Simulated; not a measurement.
```xyz
10

N    -0.2562    1.3580    0.4651
C    -0.5752   -0.0686    0.4389
Si    0.7928   -0.8512   -0.5681
F     0.4473   -2.3844   -0.8971
H    -0.4471    1.7897   -0.4294
H    -0.7971    1.8526    1.1619
H    -0.5099   -0.4638    1.4572
H    -1.5774   -0.3236    0.0656
H     0.9299   -0.1343   -1.8631
H     2.0760   -0.8256    0.1719
```

Geometry: PBE0-D4/def2-TZVP.

All numbers below come from an electronic-structure code, RKS PBE0-D4/def2-TZVPP.

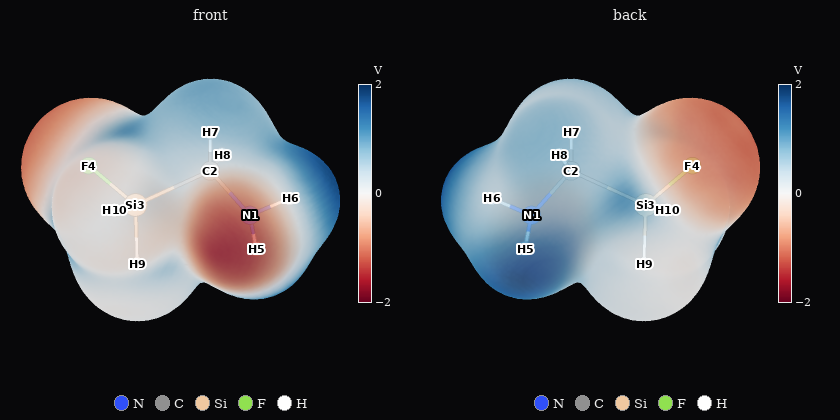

CH6FNSi (SMILES NC[SiH2]F). The electrostatic potential painted on the density surface at 0.002 e/bohr³, seen from the front and from behind; the colour scale runs from red (negative) to blue (positive).

Describe the electrostatic potential map.

Answer. The most negative region (about −1.4 V) lies over N1, the most positive (about +1.7 V) over H5 and H6. N1 is a likely acceptor of a hydrogen bond.

Cost: the PBE0-D4/def2-TZVPP single point behind this (10 atoms in its input) needed 3.6 s of wall time on 2 threads of Arm Neoverse V1. Command: `dft run in.yaml --threads 2 --pin off --events-out ev --progress --plain --max-ram 4352MiB`. The host was shared, and the program was a development build.
